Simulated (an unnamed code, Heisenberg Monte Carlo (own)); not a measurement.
# 1 ML V on W(110), 3 substrate layers: the spin model worked by hand

The couplings of 1 ML V on W(110), 3 substrate layers come from one DFT run. What ordering temperature do they give in mean field, and can the program's values be reproduced by hand?

Calculated with the unnamed code; r²SCAN; plane-wave spin-polarised DFT, collinear, default PAW files, exchange couplings from one run's states.

In doubt: couplings from runs with rigid moments are approximate, which bears on exchange couplings and what follows from them.

## 1. The structure

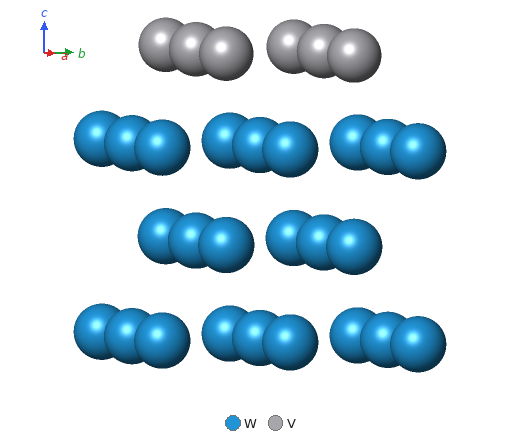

The starting structure, seen from the side, with the c axis up (tungsten blue, vanadium grey). 1×2×1 cells are drawn. Some periodic images of atoms are drawn too.

The cell holds 8 atoms: 6 W and 2 V. Its edges and angles: a = 5.481 Å, b = 3.165 Å, c = 20.676 Å, α = 90.0°, β = 90.0°, γ = 54.7°. pseudomorphic film on a typed substrate lattice, hard-sphere layer spacings, unrelaxed, 14 A of vacuum. Vacuum lies along c.

## 2. What the run gave

File input.yaml:

```yaml
crystal:
  lattice:
    - [3.16469, -4.475548, 0.0]
    - [3.16469, 0.0, 0.0]
    - [0.0, 0.0, 20.676044]
  atoms:
    - { symbol: W, position: [0.0, 0.0, 0.338556] }
    - { symbol: W, position: [0.5, 0.0, 0.338556] }
    - { symbol: W, position: [0.0, 0.5, 0.446786] }
    - { symbol: W, position: [0.5, 0.5, 0.446786] }
    - { symbol: W, position: [0.0, 0.0, 0.555017] }
    - { symbol: W, position: [0.5, 0.0, 0.555017] }
    - { symbol: V, position: [0.0, 0.5, 0.661444], spin: 1.8 }
    - { symbol: V, position: [0.5, 0.5, 0.661444], spin: -1.8 }
magnetization:
  spin_polarized: true
kpoints:
  mp_grid: { grid: [7, 14, 1] }
  band_path:
    path:
      - [0.0, 0.0, 0.0]
      - [0.5, 0.5, 0.0]
      - [0.0, 0.5, 0.0]
      - [-0.5, 0.0, 0.0]
      - [0.0, 0.0, 0.0]
    npoints: 11
hamiltonian:
  xc: r2scan
scf:
  occupations: { method: fermi_dirac, width: 0.1 }
  lower_state_search: "off"
output:
  write_bands: true
  eigenstates:
    nscf_kmesh: { grid: [11, 22, 1] }
    top_band: c110
    exchange_couplings: { magnetic: [{ species: V }], moments: rigid }
checkpoint:
  read: ground.run
```

Command:

```sh
$ dft run input.yaml --threads 4 --pin off --max-ram 8192MiB --backend cpu --events-out ev --progress --plain --runs-dir out
```

Numbers of over 12 decimals in the logs are rounded to 6 here.

Log:

```text
[...]
k-point 0 ↑: bands = [... 51 lower, 5.6296, 5.7876, 5.8573, 6.7404, 6.8126, 7.0562, 7.2297, 7.7071, ... 10 higher]
  k-point 1 ↑: bands = [... 51 lower, 5.6059, 5.7285, 5.9254, 6.4009, 6.7452, 6.9551, 7.3428, 7.7707, ... 10 higher]
  k-point 2 ↑: bands = [... 51 lower, 5.5084, 5.6730, 5.9663, 6.2150, 6.6029, 6.6816, 7.1354, 7.4094, ... 10 higher]
  k-point 31 ↓: bands = [... 51 lower, 5.4847, 5.5557, 5.7787, 5.8664, 5.9895, 6.0707, 6.4122, 6.4152, ... 10 higher]
[key lines of the parts left out:]
SCF converged after 3 iterations
Magnetization: 0.0000 μB (55.0000 up, 55.0000 down)
Free energy (F): -68212.544559 eV
Fermi energy:    6.265786 eV
```

The job ended after 21 min (4 threads of Arm Neoverse N1, shared host; peak memory 4.8 GiB; 85 min of CPU time).

This run about the antiferromagnetic state, at rigid moments, gave the couplings below. The convention is E = −Σ J_ij e_i·e_j over ordered pairs of unit vectors, so every pair counts twice and J > 0 favours parallel moments. The V atoms that carry the moments see the same couplings, so one of them stands for all; s is +1 for neighbours whose moment is parallel in this state and −1 for opposed ones.

```
distance (Å)  neighbours z   s  J (meV)
        2.74             4  -1    -40.7
        3.16             2  +1     8.91
        4.48             2  +1     5.94
        5.25             4  -1    -1.61
```

Shells beyond 5.25 Å are left out: from this cut on the running sum stays, over the next shells, within 2.5 % of the sum out to 9.0 Å, so closeness to the program's value is partly built in; the exercise shows the formula.

## 3. Mean-field temperature

Replace the neighbours of one spin by their thermal mean, ⟨e_j⟩ = s_j m ẑ. Since each pair enters the energy twice, the spin feels E = −h e_z with h = 2 J₀ m and J₀ = Σ z s J. A classical unit vector in this field has m = L(h/k_BT), and the Langevin function starts as L(x) ≈ x/3. A solution with m ≠ 0 first appears where 2 J₀/(3 k_BT) = 1.

| distance (Å) | z × s × J | term (meV) | running J₀ (meV) | 2 J₀/3k_B (K) |
| --- | --- | --- | --- | --- |
| 2.74 | 4 × (-1) × (-40.7) | 163 | 163 | 1260 |
| 3.16 | 2 × (+1) × (8.91) | 17.8 | 181 | 1397 |
| 4.48 | 2 × (+1) × (5.94) | 11.9 | 192 | 1489 |
| 5.25 | 4 × (-1) × (-1.61) | 6.44 | 199 | 1539 |

With k_B = 0.08617 meV/K: T = 2 × 198.9 / (3 × 0.08617) = 1539 K. The program, summing all shells, gives 1565 K.

## 4. What came out

```
J₀ from the table                     : 199 meV
mean-field temperature by hand        : 1539 K
mean-field temperature of the program : 1565 K
```

The table gives J₀ = 199 meV and a mean-field temperature of 1539 K, 1.7 % from the program's value. Summed by distance, the neighbours at 2.74 Å support the order most, with 163 meV.

What this leaves open: Isotropic couplings in fewer than three dimensions give no order above 0 K, so the mean-field number is a scale of the couplings and no transition. This exercise is set only for crystals whose listed pairs give the program's mean-field value within 4 %, so that agreement is no test of the method. Temperatures are for classical spins of fixed length. Couplings at rigid moments can miss size and sign. The program's own search for lower states was off in the run that this rests on.

[Logs and program files are shortened in this print: banners, set-up blocks, solver, clock and traceback lines can be left out without a mark of their own.]

[Logs are printed without paths, hosts, clocks, repeated set-up lines and the standing remarks that a program may print on its own settings, such as how far it seeks lower states.]

[Hosts, paths, dates, database ids (printed as entryN), source tags and the programs' standing remarks are cut or masked in the printed files.]

[Where a cell is said to come from a database of computed structures, the database is the Materials Project.]
